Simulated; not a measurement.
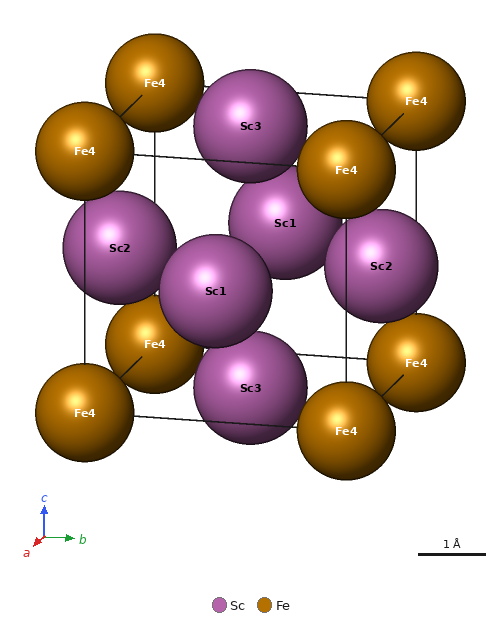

Fig. 1: The structure as given in the input (spheres-only view of the cell of the calculation, seen slightly off an axis; atoms are numbered from 1 in the order of the input).

## Sc₃Fe: geometry relaxation (part 1 of 2)

System: Sc₃Fe (Pm-3m, 4 atoms in the cell).
Method: DFT PBE, scalar-relativistic, plane waves, PAW, spin-polarised.

The structure was made by swapping elements on the sites of another compound; it need not be a known phase. It belongs to a series of runs on one base structure; here: Cu3Au (L1_2) type (Pm-3m, No. 221). Figures and captions count atoms from 1; the log counts them from 0 in places.

### Input
```yaml
crystal:
  lattice:
    - [4.0665925855, 0.0, 0.0]
    - [0.0, 4.0665925855, 0.0]
    - [0.0, 0.0, 4.0665925855]
  atoms:
    - { symbol: Sc, position: [0.0, 0.5, 0.5], spin: -0.14 }
    - { symbol: Sc, position: [0.5, 0.0, 0.5], spin: -0.14 }
    - { symbol: Sc, position: [0.5, 0.5, 0.0], spin: -0.14 }
    - { symbol: Fe, position: [0.0, 0.0, 0.0], spin: 2.02 }
basis:
  ecutwfc: 420
kpoints:
  mp_grid: { grid: [4, 4, 4] }
hamiltonian:
  xc: pbe
scf:
  occupations: { method: gaussian, width: 0.1 }
  lower_state_search: "off"
output:
  forces: true
  stress: true
  eigenvalues: true
  populations: true
magnetization:
  spin_polarized: true
relax:
  adjacent_minimum: "off"
  f_tol: 0.04
  max_steps: 70
  cell: { stress_tol: 0.4 }
```

Machine: 1 thread of Arm Neoverse V1, 24 GiB of memory available, shared host.

Launched with:
```bash
dft run input.yaml --threads 1 --pin off --max-ram 2560MiB --backend cpu --events-out ev --progress --plain --runs-dir out
```

### Output
```
Engine: dft, aarch64-unknown-linux-gnu
Pseudopotentials: kind: paw
Pseudopotential: Sc, paw, valence charge 11, recommended cutoff 420 eV (normal), Sc.paw
Pseudopotential: Fe, paw, valence charge 16, recommended cutoff 420 eV (normal), Fe.paw
Functional definition: PBE
  parameter kappa = 0.804
  parameter beta = 0.06672455060314922
  exchange = pbe_x(kappa = kappa, mu = beta*pi^2/3)
  correlation = pbe_c(beta = beta)
Crystal: 4 atoms, lattice volume = 67.250 Å³
Basis set: ecut = 420 eV, 1357 PW (Γ), exchange–correlation on 60×60×60 points (8 copies of the dense FFT grid, shifted against one another)
Bands: 31, of which v1, the nominal top of the filled ones, is band 25 counted from 1 (24 counted from 0)
Symmetry: 48 space group operations
Space group: Pm-3m (ITA 221), of the structure as read, at distance tolerance 4.1e-5 Å
Magnetic group: BNS 221.92 (UNI 1594), of the structure as read, at distance tolerance 4.1e-5 Å
k-points: 10 of 64
Non-local potential: Sc, projectors of the file, l = 0: 3, l = 1: 2, l = 2: 3, l = 3: 1
Non-local potential: Fe, projectors of the file, l = 0: 3, l = 1: 2, l = 2: 3, l = 3: 1
PAW form: soft (Blöchl's): semilocal exchange-correlation on the pseudo side does not see the compensation charge
PAW one-centre angular grid: Sc, 590 points (default); XC on 64 Gauss nodes
PAW one-centre angular grid: Fe, 590 points (default); XC on 64 Gauss nodes
Initial density: superposition of atomic densities (chi_scale 0.1, normalization cell)
Starting moments: Σ|m| = 2.44 μB on 4 of 4 sites
Initial wavefunctions: pseudopotential atomic-orbital guess
Functional: x = pbe(κ = 0.804, μ = 0.2195149727645171), c = pbe(β = 0.06672455060314922)
SCF iter   1: F=—  HF=-10887.475837 eV  |F-HF|=—  |Δ(HF+E_count)|=         —  Δρ=9.77e-2 (↑2.34e-2 ↓9.77e-2)  dr2=1.43e1  dr2_m=1.09e0  M=0.842 μB ∫|m|=1.263 μB  β_m=0.30  ethr=3.10e-3  ⟨swp⟩=4.0  Hψ=2004  notcnv=0
preconditioner: auto → Kerker (q_TF=auto, 2.588 Å⁻¹)  [metal: Δε(μ)=0.068 eV  Ē_g=3.297 eV  σ=0.100 eV  W_gap=0.34  n_scr=18 (ndim 8)  ℏωp=18.7 eV  f_vac=0.000  D(μ)=3.38/eV (n_scr^D=26)]
spin=Collinear: Kerker preconditioning applied to the charge; magnetization (m = ρ↑ − ρ↓) channel mixes plain (no charge-response kernel on spin).
SCF iter   2: F=—  HF=-10888.850655 eV  |F-HF|=—  |Δ(HF+E_count)|=    1.37e0  Δρ=1.30e-1 (↑1.30e-1 ↓1.28e-1)  dr2=4.66e1  dr2_m=3.74e-2  M=1.263 μB ∫|m|=2.433 μB  β_m=1.00  ethr=3.10e-3  ⟨swp⟩=3.0  Hψ=1446  notcnv=0  defer=28
SCF iter   3: F=—  HF=-10886.830360 eV  |F-HF|=—  |Δ(HF+E_count)|=    2.02e0  Δρ=1.76e-2 (↑9.99e-3 ↓1.76e-2)  dr2=6.52e-1  dr2_m=1.93e-2  M=1.314 μB ∫|m|=2.147 μB  β_m=0.30  ethr=3.10e-3  ⟨swp⟩=2.7  Hψ=1427  notcnv=0  defer=20
SCF iter   4: F=—  HF=-10886.903009 eV  |F-HF|=—  |Δ(HF+E_count)|=   7.26e-2  Δρ=3.25e-2 (↑3.10e-2 ↓3.25e-2)  dr2=2.04e0  dr2_m=1.31e-2  M=1.153 μB ∫|m|=2.053 μB  β_m=0.30  ethr=1.33e-3  ⟨swp⟩=2.8  Hψ=1336  notcnv=0  defer=25
SCF iter   5: F=—  HF=-10886.720146 eV  |F-HF|=—  |Δ(HF+E_count)|=   1.83e-1  Δρ=1.23e-2 (↑4.10e-3 ↓1.23e-2)  dr2=9.45e-2  dr2_m=2.70e-2  M=1.274 μB ∫|m|=2.284 μB  β_m=0.30  ethr=1.33e-3  ⟨swp⟩=2.2  Hψ=1238  notcnv=0  defer=22
SCF iter   6: F=—  HF=-10886.726202 eV  |F-HF|=—  |Δ(HF+E_count)|=   6.06e-3  Δρ=7.48e-3 (↑7.48e-3 ↓3.41e-3)  dr2=2.63e-2  dr2_m=1.51e-2  M=1.296 μB ∫|m|=2.234 μB  β_m=0.30  ethr=1.93e-4  ⟨swp⟩=2.0  Hψ=854  notcnv=0  defer=19
Mixer restart at iter 6: flushing history
spin-set hold released at iteration 6 (site moments contracting): the magnetisation degrees of freedom join the quasi-Newton model from the next iteration; the mixer history was flushed
SCF iter   7: F=—  HF=-10886.733945 eV  |F-HF|=—  |Δ(HF+E_count)|=   7.74e-3  Δρ=9.51e-3 (↑2.37e-3 ↓9.51e-3)  dr2=7.55e-2  dr2_m=1.46e-2  M=1.282 μB ∫|m|=2.319 μB  β_m=0.30  ethr=5.38e-5  ⟨swp⟩=2.0  Hψ=817  notcnv=0  defer=19
SCF iter   8: F=—  HF=-10886.735946 eV  |F-HF|=—  |Δ(HF+E_count)|=   2.00e-3  Δρ=7.96e-3 (↑7.96e-3 ↓3.69e-3)  dr2=7.68e-2  dr2_m=7.64e-3  M=1.310 μB ∫|m|=2.239 μB  β_m=0.05  ethr=5.38e-5  ⟨swp⟩=2.0  Hψ=832  notcnv=0  defer=19
SCF iter   9: F=—  HF=-10886.734940 eV  |F-HF|=—  |Δ(HF+E_count)|=   1.01e-3  Δρ=3.61e-3 (↑3.61e-3 ↓3.30e-3)  dr2=2.41e-4  dr2_m=7.28e-3  M=1.302 μB ∫|m|=2.293 μB  β_m=0.10  ethr=5.38e-5  ⟨swp⟩=1.9  Hψ=746  notcnv=0  defer=19
SCF iter  10: F=—  HF=-10886.738326 eV  |F-HF|=—  |Δ(HF+E_count)|=   3.39e-3  Δρ=2.56e-3 (↑2.56e-3 ↓2.29e-3)  dr2=1.91e-4  dr2_m=3.55e-3  M=1.304 μB ∫|m|=2.313 μB  β_m=0.48  ethr=4.91e-7  ⟨swp⟩=2.0  Hψ=1105  notcnv=0  defer=19
SCF iter  11: F=—  HF=-10886.741360 eV  |F-HF|=—  |Δ(HF+E_count)|=   3.03e-3  Δρ=2.64e-3 (↑3.06e-4 ↓2.64e-3)  dr2=7.27e-3  dr2_m=8.92e-4  M=1.297 μB ∫|m|=2.380 μB  β_m=0.74  ethr=3.90e-7  ⟨swp⟩=2.2  Hψ=1174  notcnv=0  defer=19
SCF iter  12: F=—  HF=-10886.741644 eV  |F-HF|=—  |Δ(HF+E_count)|=   2.84e-4  Δρ=1.69e-3 (↑6.77e-4 ↓1.69e-3)  dr2=4.77e-3  dr2_m=1.78e-4  M=1.290 μB ∫|m|=2.439 μB  β_m=0.68  ethr=3.90e-7  ⟨swp⟩=2.0  Hψ=1055  notcnv=0  defer=19
SCF iter  13: F=—  HF=-10886.741484 eV  |F-HF|=—  |Δ(HF+E_count)|=   1.60e-4  Δρ=3.74e-4 (↑2.80e-4 ↓3.74e-4)  dr2=2.27e-4  dr2_m=1.44e-5  M=1.291 μB ∫|m|=2.450 μB  β_m=0.84  ethr=3.90e-7  ⟨swp⟩=2.0  Hψ=947  notcnv=0  defer=19
SCF iter  14: F=—  HF=-10886.741529 eV  |F-HF|=—  |Δ(HF+E_count)|=   4.53e-5  Δρ=1.69e-4 (↑1.69e-4 ↓1.26e-4)  dr2=5.65e-5  dr2_m=1.83e-6  M=1.287 μB ∫|m|=2.455 μB  β_m=0.92  ethr=3.90e-7  ⟨swp⟩=1.9  Hψ=734  notcnv=0  defer=19
SCF iter  15: F=—  HF=-10886.741546 eV  |F-HF|=—  |Δ(HF+E_count)|=   1.72e-5  Δρ=1.38e-4 (↑6.95e-5 ↓1.38e-4)  dr2=2.99e-5  dr2_m=1.49e-6  M=1.281 μB ∫|m|=2.466 μB  β_m=0.96  ethr=1.15e-7  ⟨swp⟩=2.0  Hψ=770  notcnv=0  defer=19
SCF iter  16: F=—  HF=-10886.741547 eV  |F-HF|=—  |Δ(HF+E_count)|=   1.46e-6  Δρ=4.17e-5 (↑2.46e-5 ↓4.17e-5)  dr2=1.64e-6  dr2_m=3.37e-7  M=1.278 μB ∫|m|=2.470 μB  β_m=0.98  ethr=6.11e-8  ⟨swp⟩=1.5  Hψ=648  notcnv=0  defer=19
SCF iter  17: F=—  HF=-10886.741549 eV  |F-HF|=—  |Δ(HF+E_count)|=   1.16e-6  Δρ=3.74e-5 (↑3.74e-5 ↓2.55e-5)  dr2=2.53e-6  dr2_m=5.67e-8  M=1.276 μB ∫|m|=2.473 μB  β_m=0.98  ethr=3.36e-9  ⟨swp⟩=2.0  Hψ=921  notcnv=0  defer=19
SCF iter  18: F=-10886.741549 eV  HF=-10886.741549 eV  |F-HF|=2.55e-8  |Δ(HF+E_count)|=   2.03e-7  Δρ=7.41e-6 (↑2.73e-6 ↓7.41e-6)  dr2=3.87e-8  dr2_m=1.22e-8  M=1.274 μB ∫|m|=2.476 μB  ethr=2.04e-10  ⟨swp⟩=5.1  Hψ=2228  notcnv=0
the search or the solves at the SCF's close seem to have found levels that the self-consistency loop had missed (the run counts 1). By its estimate they hold under 1e-12 electrons; where the run keeps them, the occupations were computed again with them
SCF 1 converged in 18 iterations: F = -10886.741549 eV  dr2 = 3.87e-8
  greatest PAW one-centre occupation: 1.001 electrons in one spin orbital (limit 2), on the Fe atom at site 3 (counted from 0), in its partial waves of l = 1
relax step   1: F+E_penalty+E_count = -10886.74154880 eV  Δ(F+E_penalty+E_count) = +0.000e0 eV  max|allowed force component| = 4.299e-29 eV/Å  Δτ_max = 0.0000 Å  P = +16.306 GPa  Ω = 67.250 Å³  (18 SCF iters, dr2 threshold 1.00e-7 eV, accepted)
Crystal: 4 atoms, lattice volume = 77.836 Å³
Basis set: ecut = 420 eV, 1503 PW (Γ), exchange–correlation on 60×60×60 points (8 copies of the dense FFT grid, shifted against one another)
Initial density: handed on by an earlier stage of this run
Starting moments: Σ|m| = 2.44 μB on 4 of 4 sites; this step starts from the density that it was given
Initial wavefunctions: those handed on with the density
iter 1 solved again at ethr=2.07e-3 eV; its pass at ethr=3.10e-3 eV (dr2=1.01e0 eV) is discarded
SCF iter   1: F=—  HF=-10887.360575 eV  |F-HF|=—  |Δ(HF+E_count)|=         —  Δρ=2.31e-2 (↑2.31e-2 ↓1.31e-2)  dr2=1.03e0  dr2_m=2.09e-2  M=1.294 μB ∫|m|=2.631 μB  β_m=0.30  ethr=2.07e-3  ⟨swp⟩=1.0  Hψ=3496  notcnv=0
preconditioner: auto → Kerker (q_TF=auto, 2.526 Å⁻¹)  [metal: Δε(μ)=0.020 eV  Ē_g=2.686 eV  σ=0.100 eV  W_gap=0.11  n_scr=18 (ndim 8)  ℏωp=17.4 eV  f_vac=0.000  D(μ)=5.95/eV (n_scr^D=80)]
spin=Collinear: Kerker preconditioning applied to the charge; magnetization (m = ρ↑ − ρ↓) channel mixes plain (no charge-response kernel on spin).
SCF iter   2: F=—  HF=-10887.516392 eV  |F-HF|=—  |Δ(HF+E_count)|=   1.56e-1  Δρ=5.88e-2 (↑1.80e-2 ↓5.88e-2)  dr2=5.64e0  dr2_m=3.05e-1  M=1.437 μB ∫|m|=3.406 μB  β_m=0.13  ethr=2.07e-3  ⟨swp⟩=3.0  Hψ=958  notcnv=0  recentre
SCF iter   3: F=—  HF=-10887.325356 eV  |F-HF|=—  |Δ(HF+E_count)|=   1.91e-1  Δρ=1.54e-2 (↑1.54e-2 ↓2.19e-3)  dr2=1.68e-1  dr2_m=4.50e-2  M=1.315 μB ∫|m|=2.819 μB  β_m=0.12  ethr=2.07e-3  ⟨swp⟩=2.6  Hψ=1012  notcnv=0  defer=17
SCF iter   4: F=—  HF=-10887.327292 eV  |F-HF|=—  |Δ(HF+E_count)|=   1.94e-3  Δρ=9.18e-3 (↑9.18e-3 ↓9.02e-3)  dr2=1.39e-2  dr2_m=5.71e-2  M=1.309 μB ∫|m|=3.028 μB  β_m=0.16  ethr=3.43e-4  ⟨swp⟩=1.6  Hψ=685  notcnv=0  defer=18
SCF iter   5: F=—  HF=-10887.340000 eV  |F-HF|=—  |Δ(HF+E_count)|=   1.27e-2  Δρ=7.43e-3 (↑7.16e-3 ↓7.43e-3)  dr2=1.99e-2  dr2_m=3.57e-2  M=1.241 μB ∫|m|=3.230 μB  β_m=0.35  ethr=2.84e-5  ⟨swp⟩=2.0  Hψ=741  notcnv=0  defer=18
SCF iter   6: F=—  HF=-10887.354349 eV  |F-HF|=—  |Δ(HF+E_count)|=   1.43e-2  Δρ=5.35e-3 (↑7.42e-4 ↓5.35e-3)  dr2=5.67e-2  dr2_m=4.43e-3  M=1.079 μB ∫|m|=3.742 μB  β_m=0.54  ethr=2.84e-5  ⟨swp⟩=2.2  Hψ=990  notcnv=0  defer=18
SCF iter   7: F=—  HF=-10887.352711 eV  |F-HF|=—  |Δ(HF+E_count)|=   1.64e-3  Δρ=2.64e-3 (↑2.64e-3 ↓2.52e-3)  dr2=3.30e-2  dr2_m=8.74e-4  M=1.043 μB ∫|m|=3.852 μB  β_m=0.72  ethr=2.84e-5  ⟨swp⟩=1.9  Hψ=798  notcnv=0  defer=19
SCF iter   8: F=—  HF=-10887.352008 eV  |F-HF|=—  |Δ(HF+E_count)|=   7.03e-4  Δρ=1.52e-3 (↑4.84e-4 ↓1.52e-3)  dr2=1.05e-3  dr2_m=6.38e-4  M=1.084 μB ∫|m|=3.642 μB  β_m=0.69  ethr=2.84e-5  ⟨swp⟩=2.0  Hψ=769  notcnv=0  defer=19
SCF iter   9: F=—  HF=-10887.352514 eV  |F-HF|=—  |Δ(HF+E_count)|=   5.05e-4  Δρ=2.23e-4 (↑2.23e-4 ↓1.93e-4)  dr2=5.42e-5  dr2_m=2.05e-5  M=1.051 μB ∫|m|=3.704 μB  β_m=0.85  ethr=2.13e-6  ⟨swp⟩=2.0  Hψ=777  notcnv=0  defer=19
SCF iter  10: F=—  HF=-10887.352589 eV  |F-HF|=—  |Δ(HF+E_count)|=   7.53e-5  Δρ=1.95e-4 (↑1.95e-4 ↓7.23e-5)  dr2=3.65e-5  dr2_m=7.30e-6  M=1.039 μB ∫|m|=3.719 μB  β_m=0.90  ethr=1.11e-7  ⟨swp⟩=2.0  Hψ=783  notcnv=0  defer=19
SCF iter  11: F=—  HF=-10887.352610 eV  |F-HF|=—  |Δ(HF+E_count)|=   2.16e-5  Δρ=7.53e-5 (↑3.48e-5 ↓7.53e-5)  dr2=1.06e-5  dr2_m=5.00e-7  M=1.030 μB ∫|m|=3.741 μB  β_m=0.95  ethr=7.45e-8  ⟨swp⟩=2.5  Hψ=980  notcnv=0  defer=19
iter 12 did not close the SCF: its close was put off until two iterations running show no level that it waits for move by more than its bar (scf_convergence_deferred on its scf_iter line)
SCF iter  12: F=-10887.352610 eV  HF=-10887.352610 eV  |F-HF|=1.95e-7  |Δ(HF+E_count)|=   1.20e-7  Δρ=9.61e-6 (↑9.61e-6 ↓8.86e-6)  dr2=2.36e-7  dr2_m=1.04e-8  M=1.030 μB ∫|m|=3.739 μB  β_m=0.95  ethr=8.16e-10  ⟨swp⟩=6.5  Hψ=2617  notcnv=0
SCF iter  13: F=-10887.352610 eV  HF=-10887.352610 eV  |F-HF|=1.04e-7  |Δ(HF+E_count)|=   5.36e-8  Δρ=6.12e-6 (↑6.12e-6 ↓5.78e-6)  dr2=1.10e-7  dr2_m=3.23e-9  M=1.030 μB ∫|m|=3.739 μB  ethr=4.81e-10  ⟨swp⟩=2.0  Hψ=1674  notcnv=0
SCF 2 converged in 13 iterations: F = -10887.352610 eV  dr2 = 1.10e-7
relax step   2: F+E_penalty+E_count = -10887.35261032 eV  Δ(F+E_penalty+E_count) = -6.111e-1 eV  max|allowed force component| = 7.691e-30 eV/Å  Δτ_max = 0.0000 Å  P = +3.209 GPa  Ω = 77.836 Å³  energy of the carried Pulay correction = -2.843e-3 eV  (13 SCF iters, dr2 threshold 4.00e-7 eV, accepted)
Crystal: 4 atoms, lattice volume = 80.954 Å³
Basis set: ecut = 420 eV, 1575 PW (Γ), exchange–correlation on 60×60×60 points (8 copies of the dense FFT grid, shifted against one another)
iter 1 solved again at ethr=5.68e-5 eV; its pass at ethr=3.10e-3 eV (dr2=2.79e-2 eV) is discarded
SCF iter   1: F=—  HF=-10887.386814 eV  |F-HF|=—  |Δ(HF+E_count)|=         —  Δρ=4.26e-3 (↑4.26e-3 ↓2.22e-3)  dr2=2.94e-2  dr2_m=1.05e-3  M=0.980 μB ∫|m|=3.842 μB  β_m=0.30  ethr=5.68e-5  ⟨swp⟩=1.1  Hψ=3319  notcnv=0
preconditioner: auto → Kerker (q_TF=auto, 2.509 Å⁻¹)  [metal: Δε(μ)=0.027 eV  Ē_g=2.718 eV  σ=0.100 eV  W_gap=0.15  n_scr=18 (ndim 8)  ℏωp=17.0 eV  f_vac=0.000  D(μ)=3.63/eV (n_scr^D=26)]
spin=Collinear: Kerker preconditioning applied to the charge; magnetization (m = ρ↑ − ρ↓) channel mixes plain (no charge-response kernel on spin).
SCF iter   2: F=—  HF=-10887.390819 eV  |F-HF|=—  |Δ(HF+E_count)|=   4.00e-3  Δρ=9.62e-3 (↑1.14e-3 ↓9.62e-3)  dr2=1.24e-1  dr2_m=1.36e-2  M=0.999 μB ∫|m|=4.005 μB  β_m=0.13  ethr=5.68e-5  ⟨swp⟩=2.2  Hψ=839  notcnv=0  recentre
SCF iter   3: F=—  HF=-10887.385840 eV  |F-HF|=—  |Δ(HF+E_count)|=   4.98e-3  Δρ=3.03e-3 (↑3.03e-3 ↓7.79e-4)  dr2=5.56e-3  dr2_m=1.97e-3  M=0.983 μB ∫|m|=3.882 μB  β_m=0.05  ethr=5.68e-5  ⟨swp⟩=2.0  Hψ=809  notcnv=0
SCF iter   4: F=—  HF=-10887.385767 eV  |F-HF|=—  |Δ(HF+E_count)|=   7.35e-5  Δρ=2.45e-3 (↑2.45e-3 ↓1.22e-3)  dr2=2.00e-3  dr2_m=2.21e-3  M=0.984 μB ∫|m|=3.900 μB  β_m=0.16  ethr=1.13e-5  ⟨swp⟩=1.0  Hψ=620  notcnv=0
SCF iter   5: F=—  HF=-10887.386206 eV  |F-HF|=—  |Δ(HF+E_count)|=   4.39e-4  Δρ=1.28e-3 (↑1.17e-3 ↓1.28e-3)  dr2=9.75e-4  dr2_m=1.03e-3  M=0.980 μB ∫|m|=3.947 μB  β_m=0.34  ethr=4.08e-6  ⟨swp⟩=1.9  Hψ=729  notcnv=0
SCF iter   6: F=—  HF=-10887.386401 eV  |F-HF|=—  |Δ(HF+E_count)|=   1.95e-4  Δρ=6.04e-4 (↑2.58e-4 ↓6.04e-4)  dr2=8.19e-4  dr2_m=2.80e-5  M=0.973 μB ∫|m|=3.994 μB  β_m=0.67  ethr=1.99e-6  ⟨swp⟩=2.0  Hψ=785  notcnv=0
SCF iter   7: F=—  HF=-10887.386394 eV  |F-HF|=—  |Δ(HF+E_count)|=   7.23e-6  Δρ=5.67e-4 (↑1.61e-4 ↓5.67e-4)  dr2=5.39e-4  dr2_m=3.28e-5  M=0.973 μB ∫|m|=3.990 μB  β_m=0.66  ethr=1.67e-6  ⟨swp⟩=1.1  Hψ=653  notcnv=0
SCF iter   8: F=—  HF=-10887.386375 eV  |F-HF|=—  |Δ(HF+E_count)|=   1.91e-5  Δρ=5.53e-5 (↑4.11e-5 ↓5.53e-5)  dr2=5.63e-6  dr2_m=3.09e-7  M=0.970 μB ∫|m|=3.986 μB  β_m=0.83  ethr=1.10e-6  ⟨swp⟩=1.6  Hψ=640  notcnv=0
SCF iter   9: F=—  HF=-10887.386374 eV  |F-HF|=—  |Δ(HF+E_count)|=   5.41e-7  Δρ=4.25e-5 (↑2.08e-5 ↓4.25e-5)  dr2=3.84e-6  dr2_m=1.30e-7  M=0.970 μB ∫|m|=3.988 μB  β_m=0.91  ethr=1.15e-8  ⟨swp⟩=2.0  Hψ=787  notcnv=0
SCF iter  10: F=-10887.386374 eV  HF=-10887.386374 eV  |F-HF|=1.30e-7  |Δ(HF+E_count)|=   1.00e-7  Δρ=1.53e-5 (↑2.75e-6 ↓1.53e-5)  dr2=2.06e-7  dr2_m=5.76e-8  M=0.969 μB ∫|m|=3.989 μB  ethr=8.16e-10  ⟨swp⟩=4.0  Hψ=2456  notcnv=0
SCF 3 converged in 10 iterations: F = -10887.386374 eV  dr2 = 2.06e-7
relax step   3: F+E_penalty+E_count = -10887.38637400 eV  Δ(F+E_penalty+E_count) = -3.376e-2 eV  max|allowed force component| = 4.253e-29 eV/Å  Δτ_max = 0.0000 Å  P = +0.408 GPa  Ω = 80.954 Å³  energy of the carried Pulay correction = -3.603e-3 eV  (10 SCF iters, dr2 threshold 4.00e-7 eV, accepted)
Crystal: 4 atoms, lattice volume = 81.478 Å³
iter 1 solved again at ethr=1.67e-6 eV; its pass at ethr=3.10e-3 eV (dr2=8.20e-4 eV) is discarded
```

Cost: the PBE cell relaxation behind this (4 atoms in its input) took 21 s of wall time on one thread of Arm Neoverse V1. The machine was shared, so the time is rough. The program was a development build.
